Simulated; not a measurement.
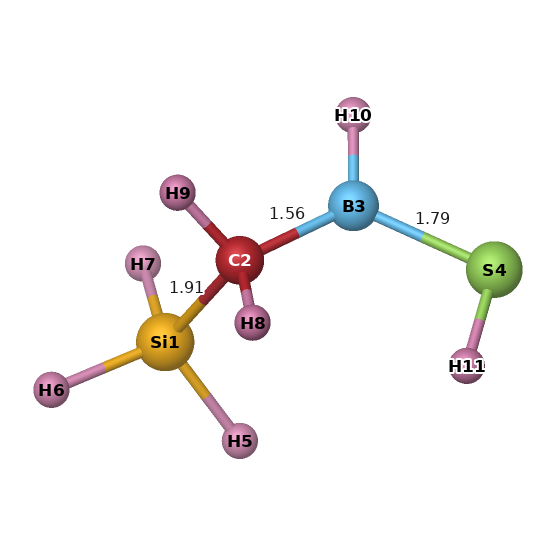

Bond lengths are marked in Å; every bond is drawn as one stick. Computed geometry: PBE-D4/def2-SVP optimisation. No frequency run is at hand to confirm it as a minimum.

> Which of the marked bonds are single, double, triple or aromatic?

Si1–C2 single; C2–B3 single; B3–S4 single.

> Give the structure as SMILES.

[SiH3]CBS

The calculation behind this (11 atoms in its input) took 28 s on 2 threads of Arm Neoverse V1. The host was shared, and the program was a development build.
